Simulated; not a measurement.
# From HSE06 to G0W0: SnSe2/SnSe2 (1T multilayer), part 2 of 2

Aim: the quasiparticle gap of SnSe2/SnSe2 (1T multilayer), starting from HSE06.

HSE06, then G0W0 on it, plane waves, PAW. Known limits of the many-body steps: not at the basis limit; coarse mesh for a sheet; no spin-orbit coupling.

So far. Step 2 (HSE06 levels on the mesh and at the corners of the zone): The gap is indirect, with the least direct gap 0.30 eV higher.

In doubt: masses and optical values from hybrid runs of this build are listed as unsure, which bears on the screening that GW takes from such a start.

### 3. One-shot GW

G0W0 replaces the xc potential by the self-energy, built once from these orbitals. Only a window of levels is corrected, while the sums run over the empty bands that the input names. This step takes PAW set soft_1 files.

This step: G0W0 on HSE06, plane waves, PAW; PAW set soft_1.

File input.yaml:

```yaml
crystal:
  lattice:
    - [3.8393244952, 0.0, 0.0]
    - [-1.9196622476, 3.3249525462, 0.0]
    - [0.0, 0.0, 41.5]
  atoms:
    - { symbol: Sn, position: [0.0, 0.0, 0.4280748414] }
    - { symbol: Se, position: [0.3333333333, 0.6666666667, 0.4664791567] }
    - { symbol: Se, position: [0.6666666667, 0.3333333333, 0.3896829254] }
    - { symbol: Sn, position: [0.0, 0.0, 0.5719251586] }
    - { symbol: Se, position: [0.3333333333, 0.6666666667, 0.6103170746] }
    - { symbol: Se, position: [0.6666666667, 0.3333333333, 0.5335208433] }
  periodic: [true, true, false]
kpoints:
  mp_grid: { grid: [6, 6, 1] }
hamiltonian:
  xc: hse06
  pseudopotentials: { kind: paw, paw: { folder: soft_1 } }
scf:
  occupations: { method: fixed }
gw:
  n_empty_bands: 327
  ecut_chi: 42
  qp_bands: [v2, c2]
  qp_kpoints: band_edges
  screening: { model: contour_deformation }
```

Launch:

```
dft run input.yaml --threads 3 --pin off --max-ram 92160MiB --backend cuda --events-out ev --progress --plain --runs-dir out --devices 1 --max-vram 13GiB
```

Numbers of over 12 decimals in the logs are rounded to 6 here.

The log of the run:

```text
GPUs: using 1 of 1 available (devices: 1).
[...]
GPU FFT provider: cuFFT
GPU libraries: cuBLAS 13.8.2, cuFFT 12.4.0, cuSOLVER 12.3.4
Crystal: 6 atoms, lattice volume = 529.771 Å³
Basis set: ecut = 420 eV, 10339 PW (Γ)
Bands: 56, of which v1, the nominal top of the filled ones, is band 46 counted from 1 (45 counted from 0)
Symmetry: 12 space group operations
[...]
k-points: 7 of 36
[...]
GPU buffer pool allocated for 209952 grid points (all kernels)
[...]
SCF iter   8: F=-33926.888434 eV  HF=-33926.888437 eV  |F-HF|=3.34e-6  |Δ(HF+E_count)|=   2.63e-6  Δρ=4.83e-5  dr2=8.95e-6  ethr=3.63e-7  ⟨swp⟩=3.3  Hψ=919  notcnv=0
SCF 1 stopped early in 8 iterations: F = -33926.888434 eV  dr2 = 8.95e-6
[...]
GPU FFT provider: cuFFT
GPU libraries: cuBLAS 13.8.2, cuFFT 12.4.0, cuSOLVER 12.3.4
[...]
GPU buffer pool allocated for 209952 grid points (all kernels)
[...]
Frozen-core exchange: fock
SCF iter   1: F=—  HF=-33941.108818 eV  |F-HF|=—  |Δ(HF+E_count)|=         —  Δρ=2.80e-3  dr2=4.53e-2  ethr=9.73e-8  ⟨swp⟩=15.9  Hψ=2512  notcnv=0
[...]
SCF iter   6: F=-33941.105641 eV  HF=-33941.105651 eV  |F-HF|=1.02e-5  |Δ(HF+E_count)|=   4.08e-4  Δρ=5.85e-5  dr2=1.82e-5  ethr=1.12e-8  ⟨swp⟩=5.3  Hψ=1563  notcnv=0
SCF 2 stopped early in 6 iterations: F = -33941.105641 eV  dr2 = 1.82e-5
hybrid outer 1: dexx = +2.785e-2 eV, tail = 3.32e-4 eV
GPU FFT provider: cuFFT
GPU libraries: cuBLAS 13.8.2, cuFFT 12.4.0, cuSOLVER 12.3.4
GPU buffer pool allocated for 209952 grid points (all kernels)
[...]
Frozen-core exchange: fock
SCF iter   1: F=—  HF=-33941.105763 eV  |F-HF|=—  |Δ(HF+E_count)|=         —  Δρ=2.75e-5  dr2=2.98e-6  ethr=1.81e-6  ⟨swp⟩=2.7  Hψ=874  notcnv=0
[...]
SCF iter   5: F=-33941.105770 eV  HF=-33941.105770 eV  |F-HF|=4.24e-8  |Δ(HF+E_count)|=   1.04e-7  Δρ=2.27e-6  dr2=2.50e-8  ethr=5.71e-11  ⟨swp⟩=4.3  Hψ=1271  notcnv=0
SCF 3 converged in 5 iterations: F = -33941.105770 eV  dr2 = 2.50e-8
[...]
NSCF: frozen V_eff on 7 k-points
Exchange-term sweep: 0 of 7 (spin, k) points
Exchange-term sweep: 1 of 7 (spin, k) points
Exchange-term sweep: 2 of 7 (spin, k) points
Exchange-term sweep: 3 of 7 (spin, k) points
Exchange-term sweep: 4 of 7 (spin, k) points
Exchange-term sweep: 5 of 7 (spin, k) points
Exchange-term sweep: 6 of 7 (spin, k) points
Exchange-term sweep: 7 of 7 (spin, k) points
G₀W₀ screening: q 1/7
[... further progress lines ...]
[...]
Free energy (F): -33941.105770 eV
Frozen-core exchange: fock
[...]
Internal energy: -33941.105770 eV  (E = F + TS)
E sigma→0 (E₀):  -33941.105770 eV
Fermi energy:    -6.477675 eV
[...]
--- Band table (eV; the first three rows and the last of 7) ---
  k-point 0: bands = [... 42 lower, -6.7217, -6.7217, -6.5876, -6.5876, -4.5032, -3.5914, -2.6621, -2.5557]
  k-point 1: bands = [... 42 lower, -7.7448, -6.7807, -6.6984, -6.4777, -3.7503, -3.4140, -1.9223, -1.5329]
  k-point 2: bands = [... 42 lower, -7.6376, -7.0421, -6.9732, -6.6546, -4.7462, -4.3299, -1.6126, -1.3797]
  k-point 6: bands = [... 42 lower, -7.9449, -7.9449, -7.0714, -7.0714, -4.4573, -3.6192, -0.7909, -0.7909]
  the weakly bound empty levels are not read free of the cell's end (exact_exchange)
  guard bands above this table: 6 of the run's 56 bands. The solve was not asked for them (output.publish_guard_bands: true or output.eigenvalues: true publishes all)
--- G₀W₀: contour deformation, 6 samples at zero and on the imaginary axis and 2 off it, 36 q-points, 327 empty bands' worth ---
  eigenvalues of the whole cell's RPA ε∞ on this k-mesh (on a slab, of 1 + 4πα/V) = 1.2447, 3.4519, 3.4519; static W/v taken at q = 0 is 0.453242
  gw.qp_kpoints: band_edges: 6 of 7 stored k-points solved, in 1 pass; an edge of the gap read off the rows below is read off those points alone
    valence top: of the k-points left out ik 5 came nearest to being solved in a further pass, in band 46 (counted from 1, as in the quasiparticle table): it holds the edge there only if its correction is more favourable than any solved in that band by at least 0.505 eV; those differ by 0.048 eV
    conduction bottom: of the k-points left out ik 5 came nearest to being solved in a further pass, in band 47 (counted from 1, as in the quasiparticle table): it holds the edge there only if its correction is more favourable than any solved in that band by at least 0.884 eV; those differ by 0.105 eV
    ik  band        ε_KS         Σx   Σc(E_QP)       V_xc       Z   E_QP_lin       E_QP  E_QP is
     0    45     -6.5876   -17.4734     1.7351   -15.9490  0.7616    -6.3778    -6.3770  root
     0    46     -6.5876   -17.4734     1.7351   -15.9490  0.7616    -6.3778    -6.3770  root
     0    47     -4.5032   -11.3765    -2.5423   -14.5678  0.7946    -3.8473    -3.8542  root
     0    48     -3.5914   -11.4042    -2.7490   -14.8614  0.7838    -2.8719    -2.8832  root
     1    45     -6.6984   -17.3830     1.8169   -15.7640  0.7578    -6.5014    -6.5006  root
     1    46     -6.4777   -17.4943     1.7419   -15.9669  0.7628    -6.2640    -6.2631  root
     1    47     -3.7503   -11.3705    -2.7589   -14.8360  0.7763    -3.0318    -3.0438  root
     1    48     -3.4140   -11.6698    -2.8590   -15.2628  0.7699    -2.6656    -2.6801  root
     2    45     -6.9732   -17.2445     1.8987   -15.5187  0.7528    -6.8011    -6.8004  root
     2    46     -6.6546   -17.4134     1.7937   -15.8158  0.7599    -6.4592    -6.4584  root
     2    47     -4.7462   -10.7825    -2.5457   -13.9696  0.7833    -4.0977    -4.1049  root
     2    48     -4.3299   -10.4443    -2.7640   -13.8483  0.7808    -3.6814    -3.6900  root
     3    45     -7.1236   -17.2033     1.9440   -15.4239  0.7497    -6.9597    -6.9590  root
     3    46     -6.7745   -17.3803     1.8256   -15.7434  0.7580    -6.5866    -6.5858  root
     3    47     -5.1846   -10.5566    -2.4801   -13.6493  0.7852    -4.5660    -4.5720  root
     3    48     -4.8646   -10.8128    -2.4815   -13.9265  0.7837    -4.2256    -4.2324  root
     4    45     -7.1802   -16.9647     2.0206   -15.0921  0.7521    -7.0328    -7.0323  root
     4    46     -6.6126   -17.3327     1.8458   -15.6852  0.7606    -6.4151    -6.4143  root
     4    47     -3.6828   -11.3646    -2.8391   -14.9208  0.7684    -2.9521    -2.9657  root
     4    48     -3.6650   -11.6958    -2.7696   -15.1997  0.7684    -2.9162    -2.9308  root
     6    45     -7.0714   -17.0827     1.9648   -15.2841  0.7529    -6.9058    -6.9051  root
     6    46     -7.0714   -17.0827     1.9648   -15.2841  0.7529    -6.9058    -6.9051  root
     6    47     -4.4573   -10.5079    -2.6365   -13.7781  0.7795    -3.8160    -3.8236  root
     6    48     -3.6192   -11.1592    -2.9394   -14.8047  0.7629    -2.8974    -2.9132  root
```

The job ended after 90 s (1 × NVIDIA H100 80GB HBM3 (shared by 6 runs) with 3 threads of AMD EPYC 7R13 (Zen 3), shared host; peak memory 2.6 GiB).

Numbers from this step:

```
bands summed                                 : 373
plane waves in the screening matrix          : 307
q-points in the mesh                         : 36
G0W0 gap on the mesh                         : 1.691 eV
k of the valence top                         : 0, 0.1667, 0
k of the conduction bottom                   : 0, -0.5, 0
starting gap on the mesh                     : 1.293 eV
Z at the valence top                         : 0.7628
Z at the conduction bottom                   : 0.7852
least direct G0W0 gap on the computed points : 2.014 eV
```

The gap on the mesh goes from 1.29 eV to 1.69 eV, a correction of +0.40 eV. Between the two edge states, bare exchange in place of the xc potential would open the gap by 4.62 eV, and correlation takes back 4.22 eV.

Limits: finite bands, cutoff and mesh; coarse mesh for a sheet; no spin-orbit coupling. v1 is the top filled band, c1 the lowest empty one. The levels before and after the correction (eV, zero at the valence-band top of each column):

```
       conduction bottom  valence top
HSE06               1.29         0.00
 G0W0               1.69         0.00
```

|  | level | occupation | energy (eV) |
| --- | --- | --- | --- |
| HSE06 | (0 0.167 0) v2 | 2 | -0.221 |
| HSE06 | (0 0.167 0) v1 | 2 | 0.000 |
| HSE06 | (0 0.167 0) c1 | 0 | 2.727 |
| HSE06 | (0 0.167 0) c2 | 0 | 3.064 |
| HSE06 | (0 -0.5 0) v2 | 2 | -0.646 |
| HSE06 | (0 -0.5 0) v1 | 2 | -0.297 |
| HSE06 | (0 -0.5 0) c1 | 0 | 1.293 |
| HSE06 | (0 -0.5 0) c2 | 0 | 1.613 |
| G0W0 | (0 0.167 0) v2 | 2 | -0.237 |
| G0W0 | (0 0.167 0) v1 | 2 | 0.000 |
| G0W0 | (0 0.167 0) c1 | 0 | 3.219 |
| G0W0 | (0 0.167 0) c2 | 0 | 3.583 |
| G0W0 | (0 -0.5 0) v2 | 2 | -0.696 |
| G0W0 | (0 -0.5 0) v1 | 2 | -0.323 |
| G0W0 | (0 -0.5 0) c1 | 0 | 1.691 |
| G0W0 | (0 -0.5 0) c2 | 0 | 2.031 |

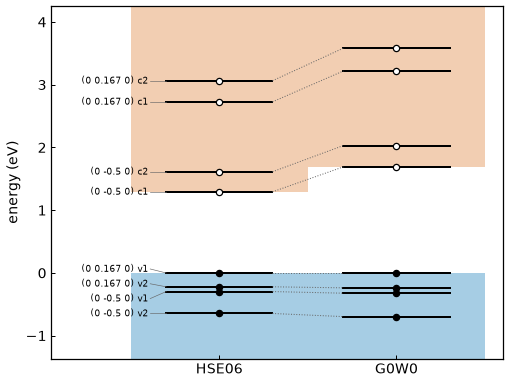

Levels before and after the correction. Shaded: valence and conduction bands. Filled marks are occupied levels, open marks empty ones.

The parts of the quasiparticle energy at the two band edges (eV; QP = start + Σx + Σc − Vxc):

```csv
run,edge,start,Σx,Σc,Vxc,Z,QP
G0W0,valence top,-6.48,-17.49,1.74,-15.97,0.76,-6.26
G0W0,conduction bottom,-5.18,-10.56,-2.48,-13.65,0.79,-4.57
```

For a hybrid start, Vxc holds its share of exact exchange.

### 4. Outcome

* HSE06 gap: 1.29 eV, indirect
* G0W0 gap on the mesh: 1.69 eV, from k = (0.000, 0.167, 0.000) to k = (0.000, -0.500, 0.000)
* GW settings: 6×6×1 mesh, 327 empty bands, screening to 42 eV, PAW set soft_1 files
* known limits: not at the basis limit; coarse mesh for a sheet; no spin-orbit coupling

G0W0 changes the gap by +0.40 eV, from 1.29 eV to 1.69 eV on the mesh: the valence edge shifts by +0.21 eV and the conduction edge by +0.61 eV on the run's own scale; in a sheet such absolute shifts are far from their band limit. Z is 0.76 and 0.79 at the edges, as usual for well-defined quasiparticles. Bands and cutoff are finite, so the gap is not at the basis limit. The miss can reach some tenths of an eV and take either sign; the mesh is an error of its own. The mesh in the plane is coarse for a sheet; gap and any exciton binding can still move on denser ones. The many-body steps are scalar-relativistic: spin-orbit coupling is not in them.

[Paths, hosts, dates, memory and timing lines, banners, echoed tables and standing remarks are left out of the program output.]

[Logs are printed without paths, hosts, clocks, repeated set-up lines and the standing remarks that a program may print on its own settings, such as how far it seeks lower states.]

[Runs of the session that timed out or met a known fault of the program may be left out.]

[Cells called generated may have been cut or substituted from an entry of the Crystallography Open Database or the Materials Project.]

[Hosts, paths, dates, database ids (printed as entryN), source tags and the programs' standing remarks are cut or masked in the printed files.]
